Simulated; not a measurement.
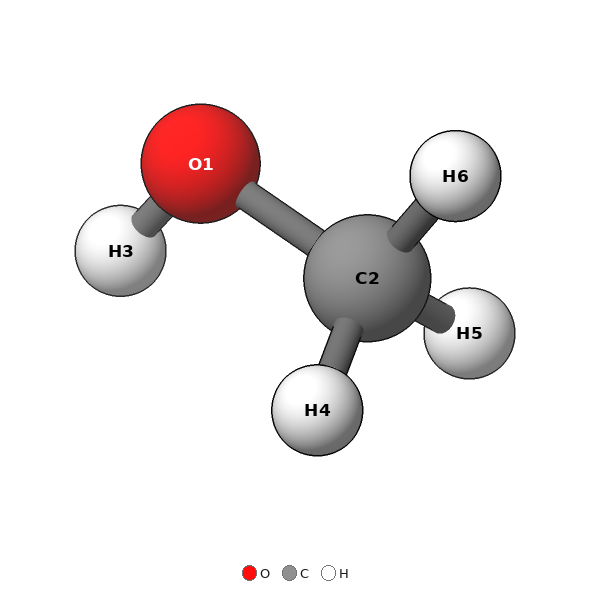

Numbered structure. The geometry was computed by an optimisation with PBE0-D4/def2-TZVP.

Q: What is the geometry at O1?

A: O1 has 2 neighbours (C2 at 1.41, H3 at 0.96 Å); the arrangement is bent.

Q: Describe the coordination of atom 2.

A: C2 has 4 neighbours (O1 at 1.41, H4 at 1.10, H5 at 1.10, H6 at 1.09 Å); the arrangement is tetrahedral.

The PBE0-D4/def2-TZVP relaxation behind this (6 atoms in its input) took 2.3 s on 4 threads of Arm Neoverse V1. The host was shared, and the program was a development build.
